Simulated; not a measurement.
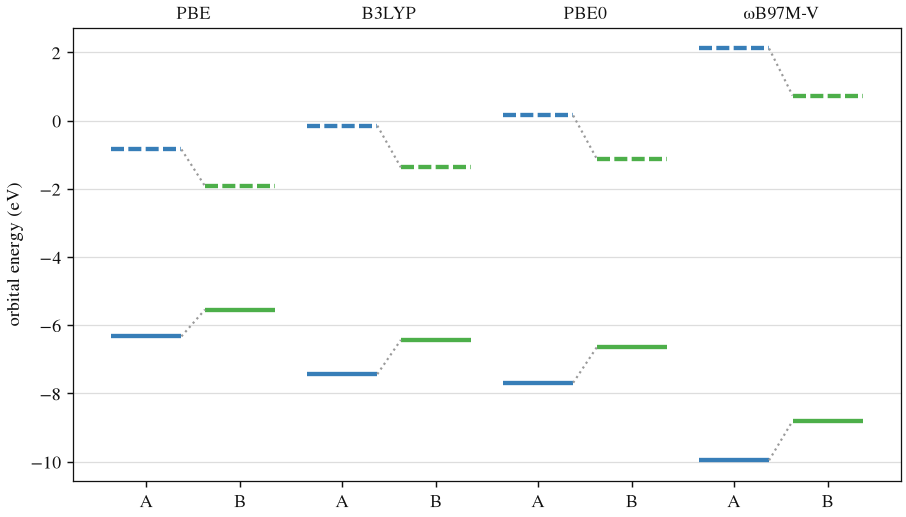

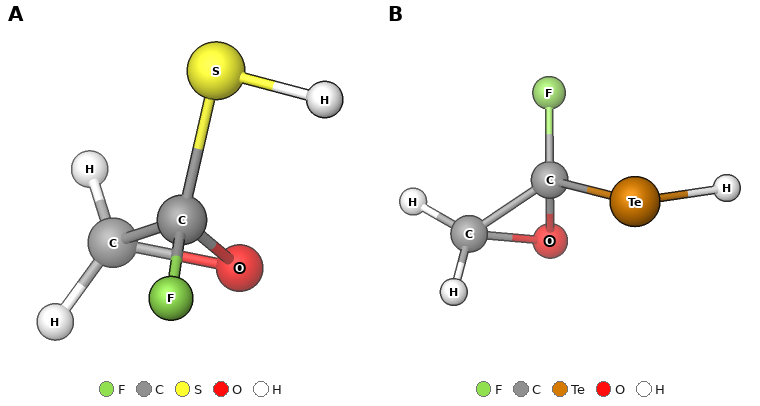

One change: A, C₂H₃FOS (SMILES F[C@]1(S)CO1), becomes B, C₂H₃FOTe (SMILES F[C@@]1([TeH])CO1). SH on C is replaced by TeH. HOMO (solid) and LUMO (dashed) computed in def2-TZVPP at PBE0-D4/def2-TZVP geometries, both minima by their frequencies, gas phase. Empty levels above zero depend strongly on the basis.

**What does the change do to HOMO and LUMO?**

PBE: the HOMO rises by 0.78 eV, the LUMO falls by 1.07 eV, and the separation goes from 5.48 to 3.62 eV. B3LYP: the HOMO rises by 1.00 eV, the LUMO falls by 1.22 eV, and the separation goes from 7.28 to 5.06 eV. PBE0: the HOMO rises by 1.04 eV, the LUMO falls by 1.27 eV, and the separation goes from 7.84 to 5.53 eV. ωB97M-V: the HOMO rises by 1.15 eV, the LUMO falls by 1.38 eV, and the separation goes from 12.07 to 9.54 eV.

**Do the functionals agree on the effect?**

They agree on the direction for both levels; the HOMO shift lies between 0.78 and 1.15 eV and the LUMO shift between −1.38 and −1.07 eV, while the separations themselves differ by up to 6.6 eV between functionals.

Caveats: core potentials past krypton; spin-orbit coupling is left out, and with Te it can shift these values.
